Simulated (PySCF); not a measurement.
## Electronic structure of C6H11BP (doublet) in real space

Input

```
{"job": {"kind": "epr", "basis": "pcH-1"}, "charge": 0, "multiplicity": 2}
C      2.568835    -1.349098    -0.280384
C      2.132289    -0.172719     0.172351
B      0.792030     0.502675    -0.178924
P      0.676627     2.385667    -0.181465
C     -0.533782    -0.362565    -0.362629
C     -1.805358     0.317810    -0.687945
C     -2.452988    -0.020552     0.601305
C     -1.201351    -0.840754     0.961072
H      1.981895    -1.945253    -0.961095
H      3.532978    -1.755047    -0.016539
H      2.804935     0.379863     0.825104
H      1.931116     2.693244    -0.677940
H      0.021231     2.583038    -1.379165
H     -0.285568    -1.195862    -1.034146
H     -2.089043     0.984788    -1.478896
H     -2.638421     0.830660     1.265717
H     -3.386144    -0.589478     0.534475
H     -1.367294    -1.914412     1.003673
H     -0.691791    -0.522755     1.867969
```

Command:

```sh
OMP_NUM_THREADS=1 python probes_run.py task.json out
```

Geometry: GFN2-xTB.

Level of theory: UKS B3LYP, pcH-1 on B C H P, non-relativistic, mean-field spin-orbit, GIAO in PySCF.

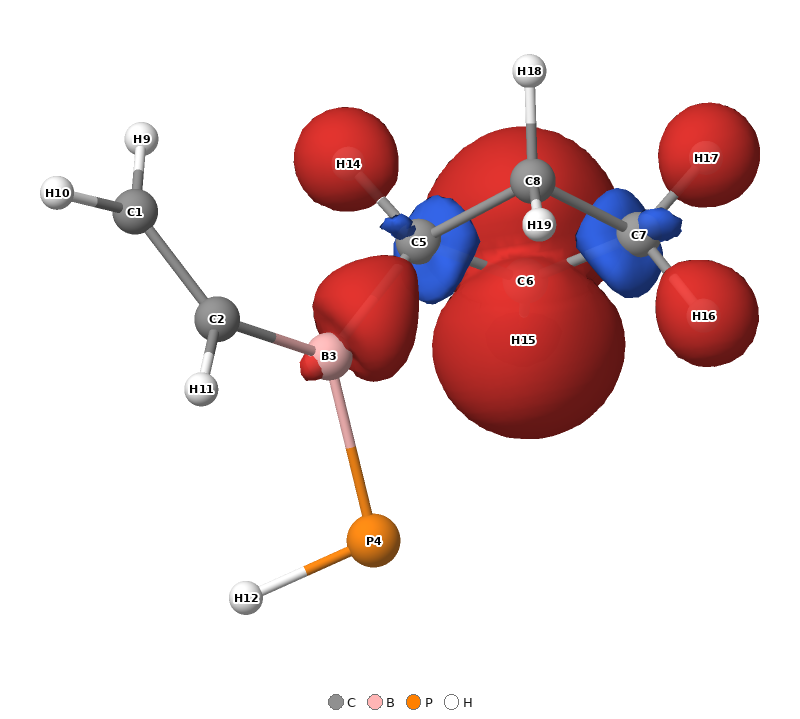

Figure 1. Isosurfaces of the spin density (α minus β) at +0.02 (red) and −0.02 e/Å³ (blue), seen at a tilt.

Question: Where is the unpaired spin?

Answer: The unpaired spin (1 electron) lies mostly on C6 (about 0.7), in electrons by Hirshfeld's partition.

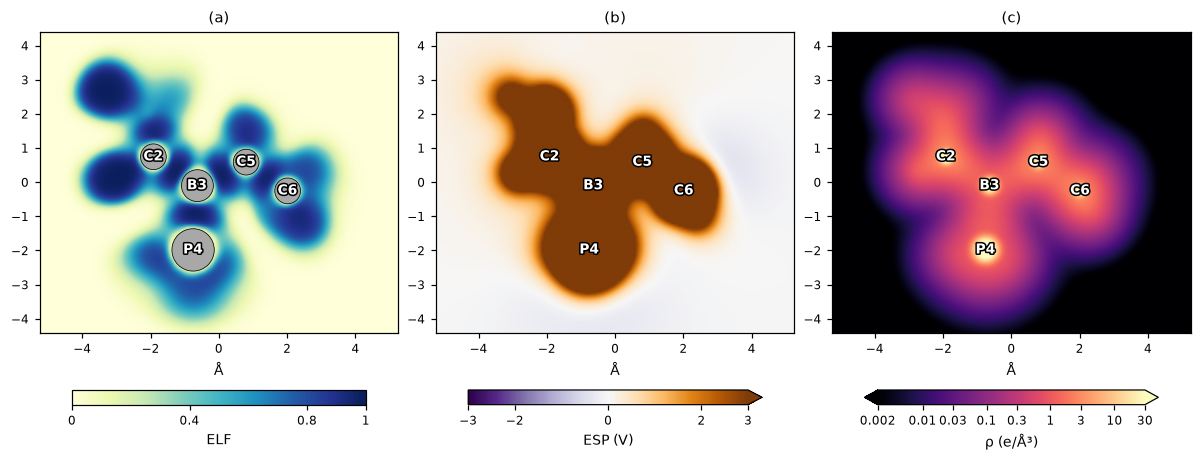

Figure 2. (a) electron localisation function; (b) molecular electrostatic potential; (c) total electron density on the plane of atoms C2, B3 and P4. Grey discs cover the atomic cores in the ELF map.

Question: Describe what can be read from this map.

Answer: The section cuts through C, B and P sites. C–B (1.54 Å): ρ at the midpoint is about 1.5 e/Å³; the ELF peaks at about 1 between the atoms, as expected for localised, covalent bonding. B–P (1.89 Å): the density is about 1 e/Å³ at the midpoint; the ELF peaks at about 0.95 between the atoms, as expected for a covalent bond. C–C (1.48 Å): ρ is about 1.8 e/Å³ halfway; the ELF peaks at about 0.95 between the atoms: a covalent bond. C–B (1.59 Å): ρ is about 1.3 e/Å³ halfway; the ELF peaks at about 1 between the atoms, as expected for localised, covalent bonding. The ELF also peaks beside P4, away from the bonds: non-bonding electrons, paired or unpaired. In this plane, outside the dense part of the molecule, the potential is most negative (−0.4 V) near C6.

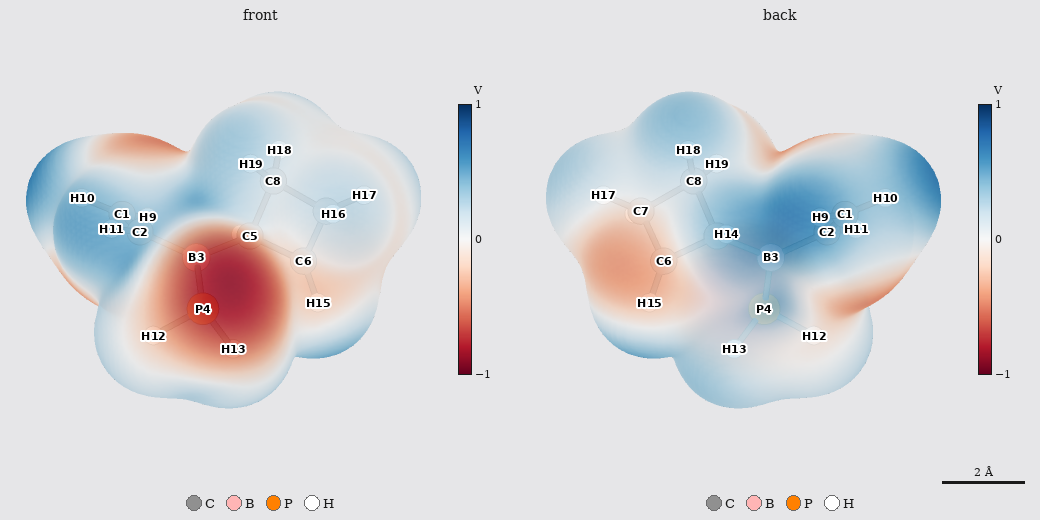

Figure 3. The molecular electrostatic potential painted on the density surface at 0.001 e/bohr³, seen from the front and from behind; the colour scale runs from red (negative) to blue (positive).

Question: Describe the electrostatic potential map.

Answer: The most negative region (about −0.8 V) lies over P4, the most positive (about +0.7 V) over H9 and H10.

Run time: the PySCF run behind this (19 atoms in its input) took 2.4 min (wall time) on one thread of Arm Neoverse V2, with a peak memory of 0.99 GiB. The host was shared, so the time is rough.
